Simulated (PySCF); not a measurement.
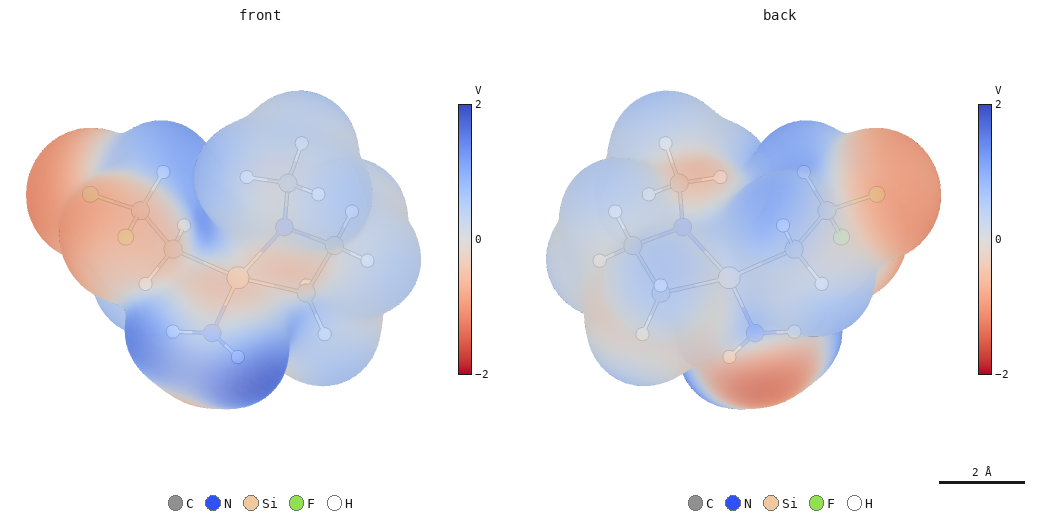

The picture shows: C5H12F2N2Si. The electrostatic potential painted on the density surface at 0.002 e/bohr³, seen from the front and from behind; the colour scale runs from red (negative) to blue (positive).

Geometry: GFN2-xTB.

Level of theory: PBE0/pcSseg-1, SCF density, gas phase, non-relativistic (PySCF).

```yaml
atoms:
  - { symbol: C, position_ang: [-1.5646, 1.2752, 1.1292] }
  - { symbol: N, position_ang: [-1.0748, 0.0955, 0.4746] }
  - { symbol: C, position_ang: [-1.8347, -1.1456, 0.5069] }
  - { symbol: C, position_ang: [-0.9017, -1.9701, -0.3834] }
  - { symbol: Si, position_ang: [0.1504, -0.4013, -0.6341] }
  - { symbol: N, position_ang: [0.2815, 0.1477, -2.2576] }
  - { symbol: C, position_ang: [1.9339, -0.3044, 0.0333] }
  - { symbol: C, position_ang: [2.2517, 1.1001, 0.4508] }
  - { symbol: F, position_ang: [2.0550, 1.9831, -0.5686] }
  - { symbol: F, position_ang: [3.5622, 1.2451, 0.7936] }
  - { symbol: H, position_ang: [-2.5539, 1.5540, 0.7477] }
  - { symbol: H, position_ang: [-1.6512, 1.1127, 2.2095] }
  - { symbol: H, position_ang: [-0.8809, 2.1013, 0.9476] }
  - { symbol: H, position_ang: [-2.8372, -1.0168, 0.0838] }
  - { symbol: H, position_ang: [-1.9353, -1.5323, 1.5255] }
  - { symbol: H, position_ang: [-1.3857, -2.3474, -1.2756] }
  - { symbol: H, position_ang: [-0.4454, -2.8050, 0.1351] }
  - { symbol: H, position_ang: [0.9601, 0.8476, -2.5089] }
  - { symbol: H, position_ang: [-0.5181, 0.1797, -2.8683] }
  - { symbol: H, position_ang: [2.6399, -0.6010, -0.7389] }
  - { symbol: H, position_ang: [2.0854, -0.9492, 0.8943] }
  - { symbol: H, position_ang: [1.6530, 1.4508, 1.3026] }
```

Q: Describe the electrostatic potential map.

A: The most negative region (about −1.2 V, or −28 kcal/mol for a unit charge) lies over N6, the most positive (about +1.6 V, or +37 kcal/mol for a unit charge) over H19. N6 is a likely acceptor of a hydrogen bond.

Q: What dipole moment does the calculation give?

A: Its dipole moment is 1.95 D.

The PBE0/pcSseg-1 NMR shielding run behind this (22 atoms in its input) needed 1.9 min of wall time on one thread of Arm Neoverse N1, with a peak memory of 1.1 GiB. The host was shared with other jobs, which can slow a run.
